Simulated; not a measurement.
# Transmission over the surface Brillouin zone: Au(111) with the stacking steps - - - -

Electrons pass Au(111) with the stacking steps - - - - along the stacking direction (PBE). Each point is one wave vector in the plane, which is kept on the way through; one spin is counted, at the Fermi level. The mesh has 18 × 18 points. The atoms stand where they were built, without relaxation. Spin–orbit coupling is left out.

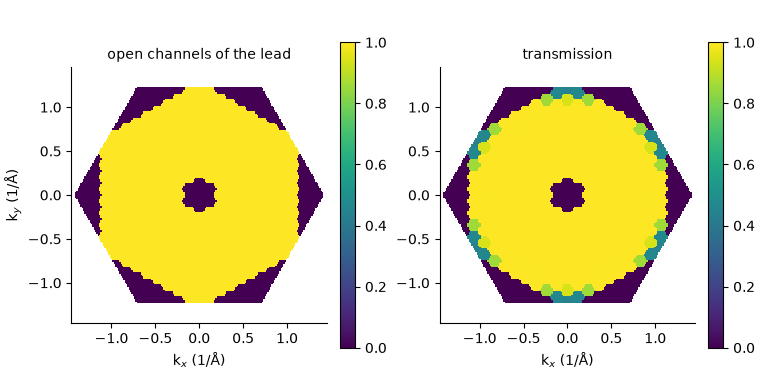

Averaged over the zone the lead offers 0.81 channels a cell and 0.77 passes, 96 %. Over 19 % of the zone the lead has no channel at this energy, so nothing can pass there.

Unless a measurement is named, the values are calculated.

Cost of the run (SCF and transmission, PBE, Au, 17 atoms, k-mesh 10×10×1, cutoff 420 eV): 1.9 min of wall time on 4 threads of Intel Xeon Platinum 8259CL at 2.50GHz (Skylake/Cascade Lake), shared host.
